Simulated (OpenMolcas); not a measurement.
**C6H12O2 (methyl valerate), step by step**

Aim: the energy (HF/ANO-XS-VDZ), then the energy (CASSCF(8,8)/ANO-XS-VDZ), then the energy (CASPT2(8,8)/ANO-XS-VDZ) of C6H12O2 (methyl valerate). 

The calculation is run with OpenMolcas 26.06.

### Step 1. The structure to begin with

C6H12O2 has 20 atoms, charge 0, and is taken as a singlet. As SMILES, `CCCCC(=O)OC`. The shape is that of a GFN2-xTB optimisation. This is one conformer, not always the lowest.

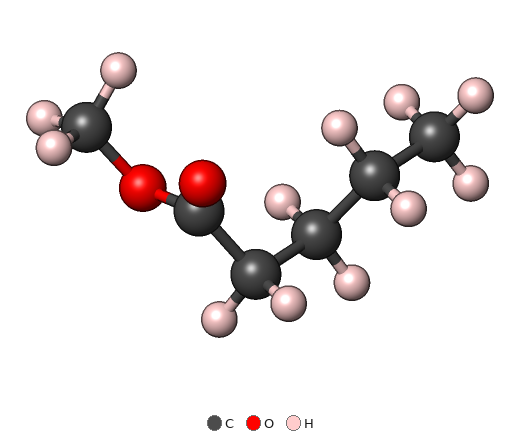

Viewed from a chosen angle; carbon dark grey, oxygen red, hydrogen pink.

### Step 2. The energy at HF/ANO-XS-VDZ (DKH2, RICD fitting) (run 1)

Contents of struct.xyz:

```xyz
20

C      2.429540    -1.049530     1.189230
C      0.988970    -0.553820     1.220430
C      0.135700    -1.242420     0.157830
C     -1.318480    -0.754470     0.174540
C     -1.396310     0.702120    -0.215220
O     -1.581770     1.621540     0.537090
O     -1.219310     0.854630    -1.535000
C     -1.245480     2.188600    -2.022190
H      2.883990    -0.845010     0.222110
H      3.019870    -0.555440     1.956860
H      2.467760    -2.122710     1.364370
H      0.559300    -0.745500     2.206020
H      0.970260     0.525880     1.060550
H      0.143460    -2.320610     0.332600
H      0.560430    -1.060180    -0.831580
H     -1.903620    -1.333950    -0.540200
H     -1.740420    -0.866810     1.173450
H     -2.191490     2.667830    -1.762210
H     -0.428550     2.768170    -1.587390
H     -1.133850     2.121690    -3.101280
```

Contents of step1.input:

```
* C6H12O2 Hartree-Fock
&GATEWAY
Coord
struct.xyz
Basis
ANO-XS-VDZ
Group
NoSym
RICD
&SEWARD
Relativistic
R02E00
&SCF
PrOrbitals
1 1
```

The run is started by

```bash
$ export MOLCAS_MEM=1860
$ pymolcas step1.input > step1.log
```

Log:

```text
--- Start Module: gateway ---
[...]
--- Stop Module: gateway /rc=_RC_ALL_IS_WELL_ ---
--- Start Module: seward ---
[...]
      Basis functions           96
--- Stop Module: seward /rc=_RC_ALL_IS_WELL_ ---
--- Start Module: scf ---
[...]
       Convergence after  13 Iterations
[...]
::    Total SCF energy                               -383.9465197763
[...]
      Total spin, S                                     0.0000000000
[...]
      Total electronic charge=   64.000000
      Total            charge=   -0.000000
[...]
      Dipole Moment (debye):
      Origin of the operator (angstrom)=   -0.4001    0.2525   -0.0811
                   X=  5.8779E-01               Y= -1.0172E+00               Z= -1.5879E+00           Total=  1.9753E+00
      Quadrupole Moment (debye*angstrom):
[...]
--- Stop Module: scf /rc=_RC_ALL_IS_WELL_ ---
[...]
```

Wall time 3.9 s (1 thread of Intel Xeon Platinum 8375C at 2.90GHz (Ice Lake), shared host); peak memory 0.082 GiB.

### Step 3. A single-point energy at CASSCF(8,8)/ANO-XS-VDZ (DKH2, RICD fitting) (run 2)

struct.xyz is that of step 2.

Contents of step2.input:

```
>>> EXPORT MOLCAS_PRINT=2

&GATEWAY
  Coord=struct.xyz
  Basis=ANO-XS-VDZ
  Group=NoSym
  RICD

&SEWARD
  Relativistic=R02E00

&RASSCF
  FileOrb=$CurrDir/step1.ScfOrb
  Spin=1
  Nactel=8 0 0
  Inactive=28
  Ras2=8
  OrbListing=Nothing
```

The run is started by

```bash
$ export MOLCAS_MEM=1860
$ pymolcas step2.input > step2.log
```

Log:

```text
--- Start Module: gateway ---
[...]
--- Stop Module: gateway /rc=_RC_ALL_IS_WELL_ ---
--- Start Module: seward ---
[...]
      Basis functions           96
--- Stop Module: seward /rc=_RC_ALL_IS_WELL_ ---
--- Start Module: rasscf ---
[...]
      Number of active orbitals                  8
[...]
      Spin quantum number                      0.0
[...]
      Active orbitals                            8
[...]
      Number of CSFs                          1764
[...]
      Number of root(s) required                 1
[...]
      Convergence after 32 iterations
[...]
      printout of CI-coefficients larger than  0.05 for root  1
      energy=    -384.049810
      conf/sym  11111111     Coeff  Weight
             1  22220000  -0.97117 0.94317
            20  22200200   0.05110 0.00261
            29  22udud00   0.07083 0.00502
            58  22022000   0.14659 0.02149
            93  20220020   0.05567 0.00310
           103  ud220020   0.05064 0.00256
[...]
      Natural orbitals and occupation numbers for root  1
      sym 1:   1.978963   1.982766   1.943233   1.978889   0.056694   0.021173   0.018579   0.019702
      ************************************************************************************************************************
      *                                                    Final results                                                     *
[...]
::    RASSCF root number  1 Total energy:   -384.04981009
[...]
      Total electronic charge=   64.000000
      Total            charge=   -0.000000
[...]
      Dipole Moment (debye):
      Origin of the operator (angstrom)=   -0.4001    0.2525   -0.0811
                   X=  4.2977E-01               Y= -6.4020E-01               Z= -1.2180E+00           Total=  1.4416E+00
      Quadrupole Moment (debye*angstrom):
[...]
--- Stop Module: rasscf /rc=_RC_ALL_IS_WELL_ ---
[...]
```

It took 10 s on 1 thread of Intel Xeon Platinum 8375C at 2.90GHz (Ice Lake), shared host; peak memory 0.082 GiB.

### Step 4. The energy at CASPT2(8,8)/ANO-XS-VDZ (DKH2, RICD fitting, ipea shift 0.25 Eh, pt2 variant SS) (run 3)

struct.xyz is that of step 3.

Contents of step3.input:

```
&GATEWAY
  COORD
  struct.xyz
  BASIS
  ANO-XS-VDZ
  GROUP
  NoSym
  RICD

&SEWARD
  RELATIVISTIC
  R02E00

&RASSCF
  FILEORB
  $CurrDir/step2.RasOrb
  SPIN
  1
  NACTEL
  8 0 0
  INACTIVE
  28
  RAS2
  8
  ORBLISTING
  Nothing

&CASPT2
  IMAGINARY
  0.2
```

The run is started by

```bash
$ export MOLCAS_MEM=1860
$ pymolcas step3.input > step3.log
```

Log:

```text
--- Start Module: gateway ---
[...]
      Basis functions           96
[...]
--- Start Module: rasscf ---
[...]
      Number of active orbitals                  8
[...]
      Spin quantum number                      0.0
[...]
      Active orbitals                            8
[...]
      Number of CSFs                          1764
[...]
      Number of root(s) required                 1
[...]
      Convergence after  7 iterations
[...]
      printout of CI-coefficients larger than  0.05 for root  1
      energy=    -384.049810
      conf/sym  11111111     Coeff  Weight
             1  22220000  -0.97117 0.94318
            20  22200200   0.05160 0.00266
            29  22udud00   0.07118 0.00507
            58  22022000   0.14658 0.02149
            93  20220020   0.05563 0.00310
           103  ud220020   0.05092 0.00259
[...]
      Natural orbitals and occupation numbers for root  1
      sym 1:   1.978965   1.982766   1.943238   1.978890   0.056689   0.021173   0.018580   0.019698
      ************************************************************************************************************************
      *                                                    Final results                                                     *
[...]
::    RASSCF root number  1 Total energy:   -384.04981009
[...]
      Total electronic charge=   64.000000
      Total            charge=   -0.000000
[...]
      Dipole Moment (debye):
      Origin of the operator (angstrom)=   -0.4001    0.2525   -0.0811
                   X=  4.2979E-01               Y= -6.4033E-01               Z= -1.2181E+00           Total=  1.4417E+00
      Quadrupole Moment (debye*angstrom):
[...]
      E2 (Variational):          -0.6614038381
      Total energy:            -384.7112139258
[...]
      Reference weight:           0.80785
[...]
::    CASPT2 Root  1     Total energy:   -384.71121393
[...]
```

Wall time 9.6 s (1 thread of Intel Xeon Platinum 8375C at 2.90GHz (Ice Lake), shared host); peak memory 0.082 GiB.

### Step 5. Outcome

| quantity | value |
| --- | --- |
| run 1, HF/ANO-XS-VDZ: total energy | -383.94652 Eh |
| run 1, HF/ANO-XS-VDZ: dipole moment | 1.98 D |
| run 1, HF/ANO-XS-VDZ: HOMO energy | -11.89 eV |
| run 1, HF/ANO-XS-VDZ: LUMO energy | 4.64 eV |
| run 1, HF/ANO-XS-VDZ: HOMO–LUMO gap | 16.52 eV |
| run 2, CASSCF(8,8)/ANO-XS-VDZ: total energy | -384.04981 Eh |
| run 2, CASSCF(8,8)/ANO-XS-VDZ: dipole moment (CASSCF density) | 1.44 D |
| run 3, CASPT2(8,8)/ANO-XS-VDZ: total energy | -384.71121 Eh |
| run 3, CASPT2(8,8)/ANO-XS-VDZ: dipole moment (CASSCF density) | 1.44 D |

In words: Mulliken charges (run 3, CASPT2(8,8)/ANO-XS-VDZ) of the CASSCF density run from -0.60 on O7 to +0.53 on C5.
